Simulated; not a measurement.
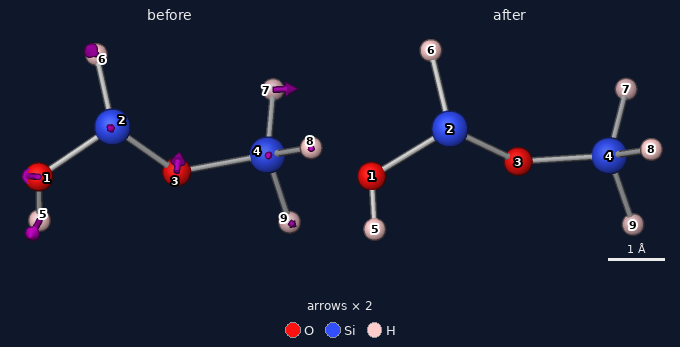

The structure of Si₂H₅O₂ (multiplicity 2) (coarse preliminary run) before (left) and after (right) a relaxation, at one scale. The purple arrows give the displacements, magnified 2 times.

Style: ball-and-stick. Shown at a tilt.

The start comes from a force field.

Computed with an electronic-structure code, UKS PBE-D4/def2-SVP.

Input file:
```yaml
crystal:
  periodic: [false, false, false]
  atoms:
    - {symbol: O, position_ang: [-1.627600, 0.274100, 2.133200]}
    - {symbol: Si, position_ang: [-0.147700, 0.238400, 1.497000]}
    - {symbol: O, position_ang: [-0.290000, -0.193200, -0.105700]}
    - {symbol: Si, position_ang: [0.828800, -0.477800, -1.372900]}
    - {symbol: H, position_ang: [-2.384500, 0.215400, 1.450200]}
    - {symbol: H, position_ang: [0.465600, 1.601000, 1.587200]}
    - {symbol: H, position_ang: [1.540800, 0.743100, -1.697000]}
    - {symbol: H, position_ang: [1.742900, -1.549900, -1.007600]}
    - {symbol: H, position_ang: [-0.039800, -0.897500, -2.501600]}
basis:
  gaussian: {orbitals: def2-SVP}
magnetization: {spin_polarized: true, initial_magnetization: 1}
hamiltonian: {xc: pbe, dispersion: d4}
relax: {f_tol: 0.03, max_steps: 200}
```

Q: What changed between the two?

A: The largest move after the best rigid fit is that of H5, 0.47 Å. Largest moves by element: H 0.47 Å, O 0.38 Å, Si 0.08 Å. Among the contacts that change: O1–Si2 1.611 → 1.679 Å, Si4–H7 1.450 → 1.505 Å, Si4–H8 1.455 → 1.506 Å, O1–H5 1.021 → 0.974 Å. Bond angles that change, for instance: Si2–O3–Si4 134.3° → 143.2°, O1–Si2–H6 109.4° → 103.8°, O3–Si4–H9 103.1° → 108.2°. Among other motions, groups turn about O1–Si2 by about 70°. Over 12 accepted moves (14 points after the start) the energy falls by 0.276 eV. Largest force component: 3.5 eV/Å at the start, 0.03 eV/Å at the end. The line search rejected the trial steps at points 4, 6 of the run, counted from 0. The run took of the order of 40 core-seconds on a shared host.

Hardware: 2 threads of AMD EPYC 7R13. The machine was shared, and the program was a development build.
